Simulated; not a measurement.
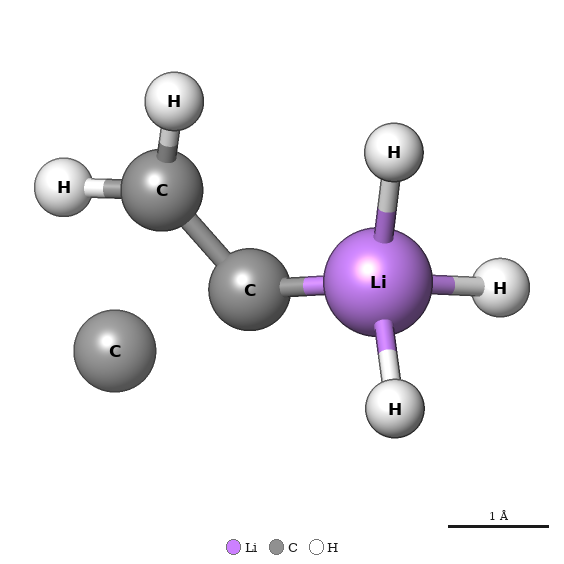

The structure as it stands in the input.

Input file:

```yaml
crystal:
  periodic: [false, false, false]
  atoms:
    - {symbol: Li, position_ang: [-0.036884, -1.070347, 0.649771]}
    - {symbol: C, position_ang: [-0.375767, 0.317161, 0.224276]}
    - {symbol: C, position_ang: [0.296718, 0.852727, -0.805795]}
    - {symbol: C, position_ang: [-1.195401, 1.989658, 0.153967]}
    - {symbol: H, position_ang: [1.090701, 0.368662, -1.385816]}
    - {symbol: H, position_ang: [0.111708, 1.879596, -1.191951]}
    - {symbol: H, position_ang: [0.409800, -1.087609, 2.175639]}
    - {symbol: H, position_ang: [1.115140, -1.752974, -0.207529]}
    - {symbol: H, position_ang: [-1.323066, -2.002197, 0.575667]}
basis:
  gaussian: {orbitals: def2-SVP}
hamiltonian: {xc: pbe, dispersion: d4}
relax: {f_tol: 0.03, max_steps: 250}
```

Command:

```sh
dft run in.yaml --threads 2 --pin off --events-out ev --progress --plain --max-ram 4352MiB
```

Output (its end):

```
mean field -3386.92643471 eV, -124.4672507345 hartree, gradient 2.2e-5 eV, S^2 0.000000; 1 other end points of the search recorded, 0 dependent functions left out
the calculation of the forces begins
reference -3386.92649293 eV, -124.4672528739 hartree; 13, 13 occupied and 63, 63 virtual orbitals, 900 factors
Total energy: -3387.05234178 eV, -124.4718777339 hartree
Atom 0 at    -2.564636     0.132328     2.272881 Å, force    -0.001278     0.000029    -0.001306 eV/Å
Atom 1 at    -0.613196     0.276984    -0.166353 Å, force    -0.003450     0.001267     0.004692 eV/Å
Atom 2 at     0.322366     0.330656    -1.286191 Å, force    -0.001485     0.001268     0.001967 eV/Å
Atom 3 at    -1.400307     0.223449     0.798478 Å, force     0.002891    -0.000853    -0.000803 eV/Å
Atom 4 at     1.356077     0.068988    -0.967255 Å, force    -0.007532    -0.001887    -0.007719 eV/Å
Atom 5 at     0.368423     1.343619    -1.743500 Å, force     0.003574    -0.010517     0.003698 eV/Å
Atom 6 at     0.972567    -1.071270     1.559440 Å, force     0.010473    -0.005920     0.006667 eV/Å
Atom 7 at     1.608929    -1.430535     1.816082 Å, force    -0.009691     0.009079    -0.007181 eV/Å
Atom 8 at     0.042726    -0.379541    -2.095353 Å, force     0.006500     0.007535    -0.000015 eV/Å
Dipole moment:    -0.729567    -0.009449     0.802265 e Å
```

Time and hardware: the run behind this (9 atoms in its input) took 93 s on 2 threads of Arm Neoverse V1. The host was shared, so the time is rough. The program was a development build.
